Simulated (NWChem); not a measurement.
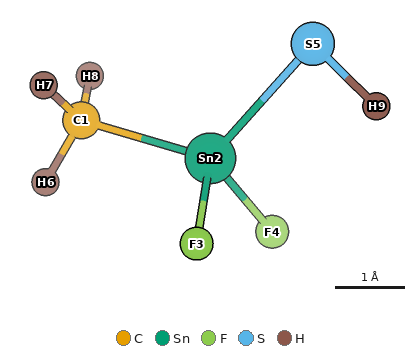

**Figure 1.** The input geometry (ball-and-stick view, seen at a tilt; atoms are numbered from 1 in the order of the input). Sticks mark near contacts. Bond lengths as drawn: C–H 1.09 Å, C–Sn 2.11 Å, F–Sn 1.91 Å, H–S 1.35 Å and S–Sn 2.37 Å.

## Energy and gradient calculation, with input and output: CH₄F₂SSn

- system: CH₄F₂SSn, SMILES [CH3][Sn]([F])([F])[SH]
- method: MP2/def2-SVP, RHF, core potentials def2-SVP (NWChem 7.3.0)

The geometry comes from this level: PBE0-D4/def2-TZVP.

Input file
```python
from ase.io import read
from ase.calculators.nwchem import NWChem

system = read('ch4f2ssn.xyz')

calc = NWChem(
    label='ch4f2ssn',
    theory='mp2',
    memory='2200 mb',
    basis='def2-SVP',
    basispar='spherical bse',
    scf={'nopen': '0', 'rhf': None, 'thresh': '1e-08', 'maxiter': '80'},
    mp2={'freeze': 'core 12', 'tight': None},
    **{'ecp bse': {'Sn library': 'def2-SVP'}},
)
system.calc = calc

forces = system.get_forces()
print("Total energy (eV):", round(system.get_potential_energy(), 6))
print("forces (eV/A):")
for s, f in zip(system.symbols, forces):
    print(f"{s:2s} {f[0]:10.5f} {f[1]:10.5f} {f[2]:10.5f}")
```

File ch4f2ssn.xyz
```
9
CH4F2SSn mp2
C     -1.013400    -0.875400    -0.866200
Sn     0.479300     0.124800     0.239500
F      1.175700    -1.037300     1.589100
F      2.033100     0.378900    -0.846000
S     -0.030100     2.198600     1.264000
H     -0.577000    -1.789800    -1.265600
H     -1.847400    -1.115400    -0.208600
H     -1.348700    -0.234600    -1.680300
H      1.216900     2.303800     1.757100
```

File ch4f2ssn.nwi
```
title "ch4f2ssn"

permanent_dir ch4f2ssn

scratch_dir ch4f2ssn

start ch4f2ssn

geometry units angstrom nocenter noautosym noautoz
  C  -1.0134000000000001e+00 -8.7539999999999996e-01 -8.6619999999999997e-01
  Sn 4.7930000000000000e-01 1.2479999999999999e-01 2.3949999999999999e-01
  F  1.1757000000000000e+00 -1.0373000000000001e+00 1.5891000000000000e+00
  F  2.0331000000000001e+00 3.7890000000000001e-01 -8.4599999999999997e-01
  S  -3.0099999999999998e-02 2.1985999999999999e+00 1.2640000000000000e+00
  H  -5.7699999999999996e-01 -1.7898000000000001e+00 -1.2656000000000001e+00
  H  -1.8473999999999999e+00 -1.1153999999999999e+00 -2.0860000000000001e-01
  H  -1.3487000000000000e+00 -2.3460000000000000e-01 -1.6802999999999999e+00
  H  1.2169000000000001e+00 2.3037999999999998e+00 1.7571000000000001e+00
end

memory 2200 mb

basis spherical bse noprint
   * library def2-SVP
end

scf
  nopen 0
  rhf
  thresh 1e-08
  maxiter 80
end
mp2
  freeze core 12
  tight
end
ecp bse
  Sn library def2-SVP
end

task mp2 gradient
```

Launched with:
```bash
export ASE_NWCHEM_COMMAND="nwchem PREFIX.nwi > PREFIX.nwo"
python run.py
```

What the program printed
```
Total energy (eV): -23142.716509
forces (eV/A):
C     0.11801    0.16429    0.13277
Sn   -0.44917    0.12804   -0.08680
F     0.23464   -0.38320    0.44568
F     0.51448    0.08145   -0.35476
S    -0.07148    0.24611    0.11817
H     0.08515   -0.25361   -0.12305
H    -0.25834   -0.08783    0.12814
H    -0.13370    0.12784   -0.23310
H    -0.03965   -0.02309   -0.02710
```

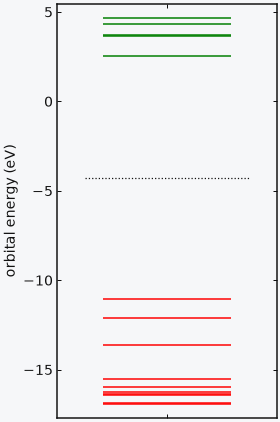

**Figure 2.** Orbital energies near the frontier (SCF reference); the dotted line parts filled from empty levels, and levels within 0.02 eV of each other stand side by side. Highest filled −11.05 eV, lowest empty 2.51 eV, 13.56 eV apart.

Summary

- outcome: converged
- total energy: −850.479152 hartree
- SCF energy: −849.720754 hartree
- correlation energy: −0.758398 hartree
- basis functions: 106
- largest force: 0.633 eV/Å
- HOMO of the SCF reference: −11.05 eV
- LUMO of the SCF reference: 2.51 eV
- hardware: 1 thread of Intel Xeon (Granite Rapids), 16 GiB of memory available, shared host
- wall time: 53 s
- peak memory: 0.54 GiB
